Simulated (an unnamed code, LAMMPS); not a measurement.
# A frame of liquid ZrO2 from 3073 K, run at 900 K (126 atoms): a short ab initio trajectory, part 3 of 3

Aim: follow a frame of liquid ZrO2 from 3073 K, run at 900 K (126 atoms) for a short time with forces from DFT, then look at structure and electrons in the last frame.

unnamed code; Kohn-Sham DFT, PBE, PAW (set soft_2), plane waves.

The cell: 84 O and 42 Zr. The starting topology of bonds comes from the classical model. The cell was made at 3073 K but the dynamics is set to 900 K: the trajectory isn't one at 3073 K. Only the Γ point is sampled, in a cell whose shortest periodic width is 12 Å.

So far, density (g/cm³): step 5 (local order late in the run) 4.64.

## Step 6: Single point at the last frame

The last frame is solved again with fuller output, to read the electronic structure of a thermally displaced geometry.

input.yaml

```yaml
crystal:
  lattice:
    - [12.28163, 0.0, 0.0]
    - [0.0, 12.28163, 0.0]
    - [0.0, 0.0, 12.28163]
  atoms:
    - { symbol: O, position: [0.06154, 0.44555, 0.75385] }
    - { symbol: O, position: [0.71673, 0.50205, 0.95632] }
    - { symbol: O, position: [0.43219, 0.37431, 0.64033] }
    - { symbol: O, position: [0.84122, 0.68806, 0.46606] }
    - { symbol: O, position: [0.81139, 0.73185, 0.06569] }
    - { symbol: O, position: [0.49601, 0.30857, 0.4584] }
    - { symbol: O, position: [0.63794, 0.90613, 0.0079] }
    - { symbol: O, position: [0.31869, 0.19102, 0.50619] }
    - { symbol: O, position: [0.38046, 0.19325, 0.78463] }
    - { symbol: O, position: [0.11883, 0.3235, 0.1983] }
    - { symbol: O, position: [0.61957, 0.25733, 0.96845] }
    - { symbol: O, position: [0.22023, 0.975, 0.4139] }
    - { symbol: O, position: [0.40553, 0.68086, 0.62004] }
    - { symbol: O, position: [0.62457, 0.51516, 0.63224] }
    - { symbol: O, position: [0.93804, 0.87057, 0.44042] }
    - { symbol: O, position: [0.26624, 0.12338, 0.26536] }
    - { symbol: O, position: [0.27285, 0.83206, 0.57431] }
    - { symbol: O, position: [0.5697, 0.46296, 0.09739] }
    - { symbol: O, position: [0.04093, 0.18404, 0.36117] }
    - { symbol: O, position: [0.90914, 0.30958, 0.99589] }
    - { symbol: O, position: [0.86093, 0.1173, 0.58852] }
    - { symbol: O, position: [0.2938, 0.95713, 0.0657] }
    - { symbol: O, position: [0.28289, 0.03849, 0.67294] }
    - { symbol: O, position: [0.81227, 0.65389, 0.71238] }
    - { symbol: O, position: [0.51687, 0.02358, 0.58269] }
    - { symbol: O, position: [0.07235, 0.35047, 0.51986] }
    - { symbol: O, position: [0.81363, 0.29339, 0.40689] }
    - { symbol: O, position: [0.07027, 0.13578, 0.59579] }
    - { symbol: O, position: [0.04471, 0.66605, 0.27649] }
    - { symbol: O, position: [0.68777, 0.26443, 0.56046] }
    - { symbol: O, position: [0.81557, 0.617, 0.23502] }
    - { symbol: O, position: [0.37499, 0.65934, 0.19659] }
    [... 88 atom lines left out ...]
    - { symbol: Zr, position: [0.84149, 0.52375, 0.3903] }
    - { symbol: Zr, position: [0.71801, 0.81971, 0.67506] }
    - { symbol: Zr, position: [0.14434, 0.91967, 0.02828] }
    - { symbol: Zr, position: [0.65514, 0.30439, 0.39597] }
    - { symbol: Zr, position: [0.08522, 0.12164, 0.20908] }
    - { symbol: Zr, position: [0.91224, 0.13388, 0.02392] }
kpoints:
  mp_grid: { grid: [1, 1, 1] }
hamiltonian:
  xc: pbe
scf:
  occupations: { method: gaussian, width: 0.05 }
output:
  forces: true
  stress: true
  populations: true
  dos:
    method: { smearing: { sigma: 0.08 } }
    de: 0.1
    projected: { site_lists: { O: [O], Zr: [Zr] } }
  eigenvalues: true
  write_density: true
  write_potential: true
  volumetric_format: npy
```

Launch:

```
dft run input.yaml --threads 4 --pin off --max-ram 8192MiB --backend cpu --events-out ev --progress --plain --runs-dir out
```

Numbers of over 12 decimals in the logs are rounded to 6 here.

The log of the run:

```text
[...]
Crystal: 126 atoms, lattice volume = 1852.542 Å³
Basis set: ecut = 420 eV, 36257 PW (Γ), exchange–correlation on 180×180×180 points (8 copies of the dense FFT grid, shifted against one another)
Bands: 630, of which v1, the nominal top of the filled ones, is band 504 counted from 1 (503 counted from 0)
Symmetry: 1 space group operations
[...]
k-points: 1
[...]
SCF iter   1: F=—  HF=-223560.649314 eV  |F-HF|=—  |Δ(HF+E_count)|=         —  Δρ=4.66e-3  dr2=3.79e-1  ethr=1.77e-3  ⟨swp⟩=4.0  Hψ=2311  notcnv=0  defer=57
[...]
SCF iter  11: F=-223560.628221 eV  HF=-223560.628221 eV  |F-HF|=2.26e-8  |Δ(HF+E_count)|=   1.20e-7  Δρ=2.08e-6  dr2=9.88e-8  ethr=9.92e-12  ⟨swp⟩=15.0  Hψ=4717  notcnv=0
SCF 1 converged in 11 iterations: F = -223560.628221 eV  dr2 = 9.88e-8
[...]
SCF converged after 11 iterations
Free energy (F): -223560.628221 eV
[...]
Internal energy: -223560.628221 eV  (E = F + TS)
E sigma→0 (E₀):  -223560.628221 eV
Fermi energy:    9.053289 eV
[...]
--- Forces (eV/Å), atoms counted from 1 ---
  atom   1  O      0.73829341     1.87346637     1.57066449
  atom   2  O      1.67328539    -0.09711872    -0.55379124
  atom   3  O     -1.94253565     0.38539534    -0.01907750
  atom   4  O      0.23665681    -1.17927588     0.46231565
  atom   5  O     -1.77860625     1.17043737    -0.92872053
  atom   6  O      0.44047381    -0.29398580    -0.90870995
  atom   7  O      0.51915996     0.47298466     0.80051159
  atom   8  O     -1.27707425    -0.07293942    -0.29577540
  atom   9  O      0.18292072     1.17395568     0.32323904
  atom  10  O     -0.06916539    -2.70022996    -2.44357677
  atom  11  O      1.14161672    -0.27604077     0.70735897
  atom  12  O      0.03523170    -1.04668811    -2.25062064
  atom  13  O      1.35258453    -0.16404880    -0.02806082
  atom  14  O     -0.75530661     0.33135184     0.35305642
[...]
atom 125  Zr     0.52540088     1.25490104     1.39221391
  atom 126  Zr     1.04428756    -2.41859291    -0.67433088
  max |Σ_I F_I| component: 1.23e-4 eV/Å
--- Stress (GPa, compression-positive) ---
       -4.275726      -1.004541       0.823708
       -1.004541      -7.576446       0.564243
        0.823708       0.564243      -3.951803
  P = ⅓ Tr σ = -5.2680 GPa (-52.680 kbar)
--- Band table (eV) ---
[...]
--- Löwdin populations: 126 sites ---
  site symbol       q [e]
     0      O      6.6545
     1      O      6.7080
     2      O      6.6004
[...]
125     Zr     10.5779
  spilling = 0.004635 (of n_electrons = 1008.000000)
```

The job ended after 61 s (4 threads of Arm Neoverse V2, shared host; peak memory 3.1 GiB).

Read from the output:

```yaml
free_energy: -223560.6282 eV
free_energy_per_atom: -1774.2907 eV/atom
scf_cycles: 11
pressure: -5.268 GPa
r_m_s_force_component: 1.185 eV/Å
longest_force: 5.344 eV/Å
fermi_energy: 9.053 eV
spacing_of_highest_filled_and_lowest_empty_level: 1.933 eV
spilling_of_the_projection: 0.004635
```

Neighbours are counted within 2.98 Å (O-Zr), the cutoffs taken from the dynamics.

Length of the force by element and coordination:

```csv
element,coordination,atoms,mean length of the force (eV/Å),spread,least,most
O,all,84,1.73,0.716,0.424,3.74
O,2,5,1.53,0.708,0.454,2.63
O,3,66,1.75,0.690,0.424,3.74
O,4,13,1.70,0.826,0.621,3.64
Zr,all,42,2.19,0.917,0.509,5.34
Zr,5,5,2.20,0.613,1.39,2.88
Zr,6,24,2.16,0.801,1.00,4.21
Zr,7,13,2.23,1.18,0.509,5.34
```

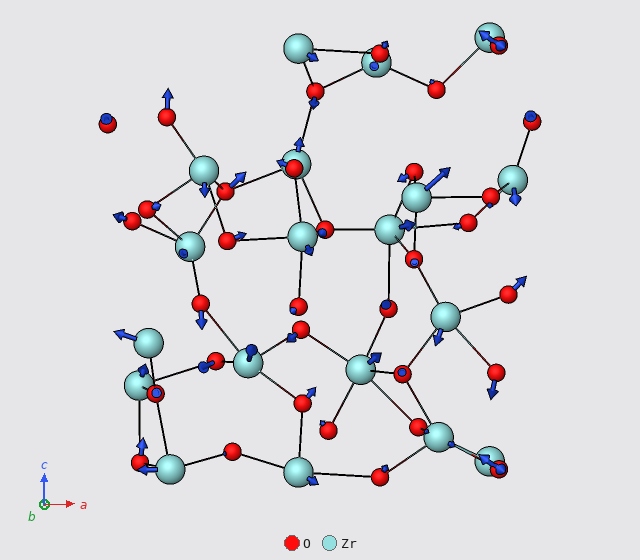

Forces as arrows; the longest in the cell is 5.34 eV/Å. Drawn is a slice 4 Å thick, seen along the normal of the ac plane. Bonds to atoms that aren't drawn are left out.

Löwdin charges by element and coordination (they lack the spilled electrons, 0.037 e an atom on average):

```csv
element,coordination,atoms,mean charge (e),spread,least,most
O,all,84,-0.670,0.0411,-0.769,-0.584
O,2,5,-0.665,0.0591,-0.751,-0.591
O,3,66,-0.663,0.0373,-0.743,-0.584
O,4,13,-0.706,0.0313,-0.769,-0.647
Zr,all,42,1.45,0.0433,1.36,1.54
Zr,5,5,1.49,0.0382,1.42,1.54
Zr,6,24,1.44,0.0401,1.36,1.53
Zr,7,13,1.46,0.0398,1.40,1.53
```

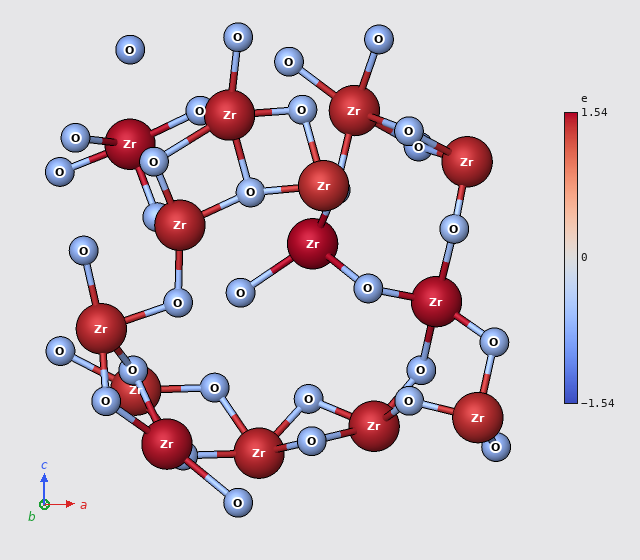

Atoms coloured by Löwdin charge. Drawn is a slice 4 Å thick, seen along the normal of the ac plane. Bonds to atoms that aren't drawn are left out.

States in the cell by windows of 1 eV, zero at the Fermi level; the larger projections on atomic orbitals stand beside the total:

```csv
from (eV),to (eV),total,O p,Zr d,O s
-18,-17,78.8,0.2,6.9,65.2
-17,-16,28.1,0.1,2.0,24.2
-16,-15,0.1,0.0,0.0,0.1
-15,-7,0.0,0.0,0.0,0.0
-7,-6,26.3,18.0,6.8,0.2
-6,-5,107.5,76.3,26.3,0.7
-5,-4,114.8,88.4,21.2,1.0
-4,-3,114.7,97.1,12.9,1.0
-3,-2,102.1,91.3,7.6,0.7
-2,-1,36.9,33.7,2.2,0.2
-1,0,1.7,1.5,0.1,0.0
0,1,1.1,0.1,0.9,0.0
1,2,35.8,4.5,29.1,0.5
2,3,92.5,11.6,74.3,1.7
3,4,99.0,15.3,74.4,2.7
```

The curve was stored every 0.10 eV, coarse against its broadening of 0.08 eV, so these counts are rough.

Between -26 and -18 eV lie 61 more states.

The stored curve holds about 672 of the 1008 electrons; the rest, give or take the few that broadening carries across the Fermi level, lie in deeper levels below its range.

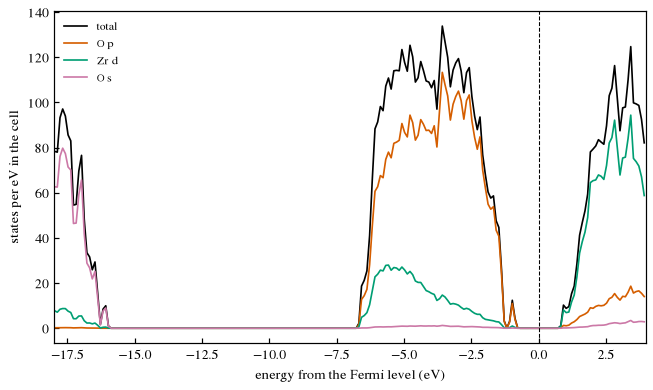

Total and projected density of states, with the broadening of the input.

The levels nearest the highest filled one (over half full), pooled over k-points and spins:

```csv
level less the highest filled one (eV),occupation
-0.602,2
-0.538,2
-0.507,2
-0.464,2
-0.421,2
0,2
1.93,0
2.15,0
2.27,0
2.38,0
2.45,0
2.48,0
```

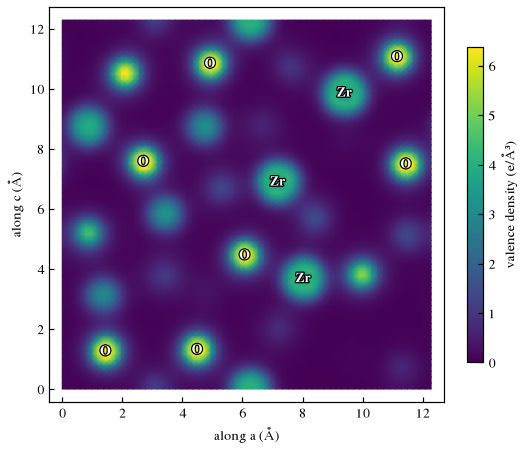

Valence density in the ac plane at fractional y = 0.319, with atoms of O and Zr within 0.2 Å of it. It is the smooth field of the valence electrons, not physical close to the nuclei. The map starts off the cell's origin, so that atoms lie inside it.

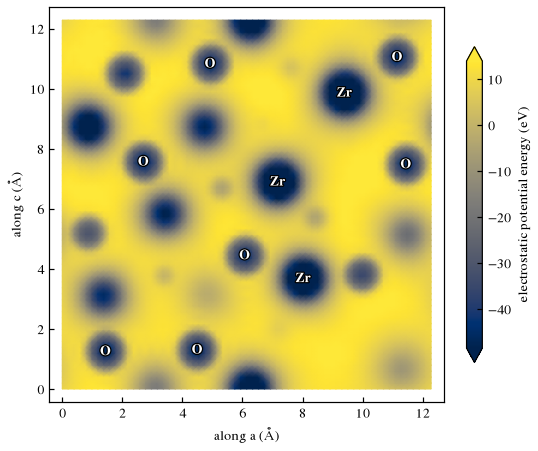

Electrostatic potential energy in the ac plane at fractional y = 0.319, with atoms of O and Zr within 0.2 Å of it. With pseudopotentials it is smooth inside the atoms' cores, unlike the true potential. The map starts off the cell's origin, so that atoms lie inside it.

Mean Löwdin charges: O -0.67, Zr +1.45 e (they miss 0.46 % of the electrons, so they add up to more than the cell's charge). The largest share in the top eV of filled states is O p (92 % of the projected weight), and in the lowest eV of empty states Zr d (83 % of the projected weight).

The surroundings of O50, which has 4 bonded neighbours where the commonest count for O is 3, nearest first, numbered as they follow in the input and with coordinates relative to it.

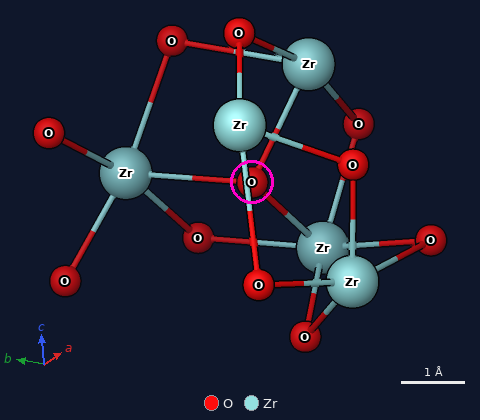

The atoms of the table, within 3.5 Å (arrows a, b, c point along x, y, z); some may hide others; the central atom is ringed.

```csv
atom,x,y,z,distance (Å),bonds,Löwdin charge (e),Fx,Fy,Fz (eV/Å)
O50,0.00,0.00,0.00,0.00,4,-0.70,-0.43,0.27,0.55
Zr94,1.36,-0.37,-1.59,2.12,6,1.45,-0.09,1.27,-0.41
Zr115,0.89,-0.68,1.82,2.13,7,1.47,1.64,1.22,1.16
Zr107,-0.25,2.25,-0.07,2.27,6,1.49,0.74,0.68,-0.50
O61,2.57,-0.46,0.12,2.61,4,-0.70,0.53,-0.19,-0.27
O46,-0.46,-1.08,-2.36,2.63,3,-0.67,-0.11,0.78,-1.51
O11,1.09,1.83,-1.63,2.68,3,-0.66,1.14,-0.28,0.71
O76,0.69,1.78,1.95,2.73,4,-0.72,-1.74,-0.46,-2.31
Zr112,-1.04,-2.45,-0.99,2.84,6,1.46,1.23,-0.88,-0.72
O34,-0.93,-2.56,1.02,2.91,4,-0.72,1.05,-0.15,1.32
O7,1.32,-2.48,-1.14,3.03,3,-0.68,0.52,0.47,0.80
O80,-0.83,-0.51,2.97,3.13,3,-0.59,-1.12,0.91,-1.11
O55,-2.00,2.52,1.25,3.46,3,-0.70,0.67,-0.28,-0.76
O22,-2.91,-1.86,-0.43,3.48,3,-0.65,-0.37,0.18,-0.10
O79,-1.57,2.71,-1.51,3.48,3,-0.66,-0.60,0.57,1.68
Zr89,-2.43,-1.42,2.10,3.51,7,1.41,0.05,-4.98,1.93
```

The column of bonds counts only the pairs O-Zr within 2.98 Å; other neighbours, such as metal atoms beside each other in a compound, aren't counted, and periodic images can show an atom twice.

## Step 7: Results

```yaml
mean_temperature_second_half: 1398 K
temperature_swing_second_half: 46.19 K
slope_of_the_conserved_energy_against_time_by_least_squares: -0.7407 meV/atom/ps
free_energy_per_atom: -1774.2907 eV/atom
pressure: -5.268 GPa
r_m_s_force_component: 1.185 eV/Å
spacing_of_highest_filled_and_lowest_empty_level: 1.933 eV
wall_time_of_the_3_dft_runs: 32 min
```

Over the second half of 80 fs the temperature averages 1398 K, falling from about 1455 to 1356 K (means over the first and last quarter of that half). The conserved energy stays within 0.12 meV/atom, peak to peak. The mean temperature of 1398 K lies well off the 900 K of the input, so the thermostat hasn't yet brought the run to equilibrium. The count of bonds goes from 261 in the first frame to 260 in the last, by one set of cutoffs: 9 pairs passed out of them and 8 came within. The run spans 0.08 ps, too short for its means to be equilibrium values. Counting bonds as in the table, 79 % of O atoms have 3 and 57 % of Zr atoms have 6 bonded neighbours. Between filled and empty levels lie 1.93 eV (at Γ alone); a semilocal functional tends to put such gaps too low. In a disordered cell it changes from sample to sample and from frame to frame.

Caveats: The starting topology of bonds comes from the classical model; in DFT 9 of its 261 bonded pairs passed out of the cutoffs and 8 came within them. The stress is far from hydrostatic: its diagonal is -4.3, -7.6, -4.0 GPa, compression counted positive. The pressure of -5.3 GPa is that of one thermal frame at a volume set beforehand, without the kinetic term.

[Logs are printed without paths, hosts, clocks, repeated set-up lines and the standing remarks that a program may print on its own settings, such as how far it seeks lower states.]

[Hosts, paths, dates, database ids (printed as entryN), source tags and the programs' standing remarks are cut or masked in the printed files.]
